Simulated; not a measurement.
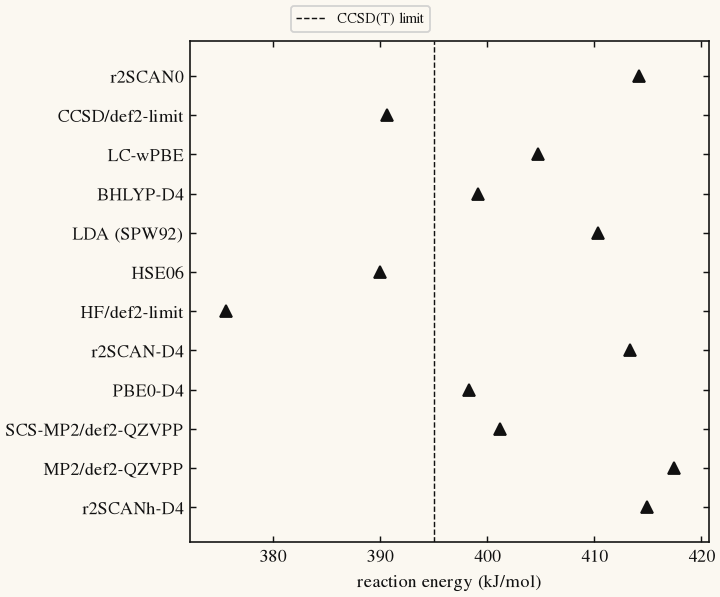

Electronic reaction energy of CH₇NSiZn (C[SiH2][NH][ZnH]) → SiH₂ ([SiH2]) [singlet] + CH₅NZn (C[NH][ZnH]) (SMILES in brackets) at several levels (functionals in def2-TZVPP unless a basis is named), isolated molecules at PBE0-D4 triple-zeta geometries, minima by their frequencies, no zero-point or thermal terms. The line is frozen-core CCSD(T) at the basis limit (MP2 extrapolated from triple and quadruple zeta, plus CCSD(T) less MP2 in a smaller set). Choice of cores on heavy atoms: Zn/Cu 3s3p. No dispersion term is added to r2SCAN0, LC-wPBE and HSE06. The distance of SCS-MP2/def2-QZVPP and MP2/def2-QZVPP to the limit includes basis error. The limit lies 8.9 kJ/mol from CCSD(T)/def2-TZVPP, so the line itself is uncertain by a part of that.

Which level comes closest to the line (CCSD(T) limit), and which misses most?

Answer. Closest PBE0-D4 (398.3 kJ/mol), against 395.0 kJ/mol; farthest MP2/def2-QZVPP (417.4 kJ/mol).

What range do the values span, the line included?

Answer. From 375.6 kJ/mol (HF/def2-limit) to 417.4 kJ/mol (MP2/def2-QZVPP).

Caveats: no scalar relativity up to krypton; one conformer of each flexible molecule.
